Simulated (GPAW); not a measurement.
# disilanedithiol between two Ir chains: current against bias, fitted and tested on a withheld row

System: disilanedithiol between two Ir chains, 14 Ir, 2 S, 4 H and 2 Si in the cell. Cell as run: a = 12.242, b = 10.558, c = 39.362 Å, angles 90.0, 90.0, 90.0°, 22 atoms. From the study “disilanedithiol between two Ir chains: transmission at several levels”.

Method: GPAW LCAO, PAW setups; Landauer transmission from Green's functions with principal layers (ASE), zero bias; GPAW LCAO, PAW setups; Landauer transmission from Green's functions with principal layers (ASE), zero bias (GPAW 26.7.0). Settings shared by all rows: DZP basis, PBE, grid spacing 0.2 Å, smearing width 0.1 eV, energies (-3, 3, 0.075) eV, broadening 0.0001 eV, 1×1×2 SCF mesh, 10 k-points along the leads, period 11.5 Å, temperature 77 K. The geometry was built from estimated bond lengths and not relaxed, so the numbers describe this model structure. The run had no spin polarisation, so a magnetic state, which chains and small molecules with open shells often have, wasn't tested. Spin-orbit coupling is left out, which matters for the heavy atoms here. Semilocal functionals put molecular levels too near the Fermi level, so such conductances usually come out too high, and chain electrodes have a sharper density of states than real ones. The currents use the zero-bias T(E) throughout, which holds only while the bias is small against the distance to the nearest feature.

Current through one cell, from the zero-bias transmission. not self-consistent under bias; the bias window is split evenly.

Computed values, one withheld:

| bias (V) | current (μA) |
| --- | --- |
| 0.1 | 3.06 |
| 0.2 | 6.16 |
| 0.5 | 13.28 |
| 1 | 22.32 |
| 1.5 | ? |
| 2 | 38.70 |

**Question.** Fit the rows given and predict the current at bias = 1.5 V.

**Law.** With a transmission fixed at zero bias and a window split evenly, the current is odd in the bias: the first term is the conductance and the next ones follow the change of the transmission across the window. In symbols, I = c1 V + c3 V³ + c5 V⁵, with current in μA.

**Fit.** Least squares on 5 rows gives c1 = 29.0645, c3 = -8.233 and c5 = 1.4511.

| bias (V) | computed | fit | computed − fit |
| --- | --- | --- | --- |
| 0.1 | 3.06 | 2.898 | 0.162 |
| 0.2 | 6.16 | 5.748 | 0.412 |
| 0.5 | 13.28 | 13.548 | -0.268 |
| 1 | 22.32 | 22.283 | 0.037 |
| 2 | 38.70 | 38.700 | 0.000 |

In this fit the linear term is a conductance of 0.375 G₀ (G₀ = 77.48 μS).

**Prediction.** At bias = 1.5 V the law predicts 26.830 μA. The computed value is 30.45 μA, 3.620 above the prediction (13.5 % of it). The row lies between fitted rows, so this is an interpolation. The miss is 16 times the rms residual of the fit, 0.232.

So the prediction fails: the law follows the fitted rows but not this one.

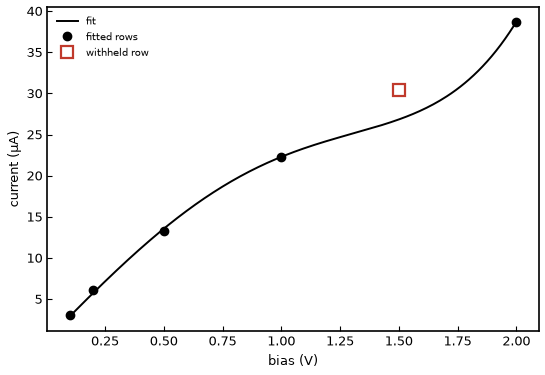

The rows, the fitted law and the withheld row.

Measured cost: 3.9 min on 2 threads of Intel Xeon 6975P-C (Granite Rapids), shared host (GPAW, transmission, PBE, LCAO, SiH2Ir7S, 22 atoms, k-mesh 1×1×2, basis dzp, transverse mesh 1×1).

[Hosts, paths, dates, database ids (printed as entryN), source tags and the programs' standing remarks are cut or masked in the printed files.]
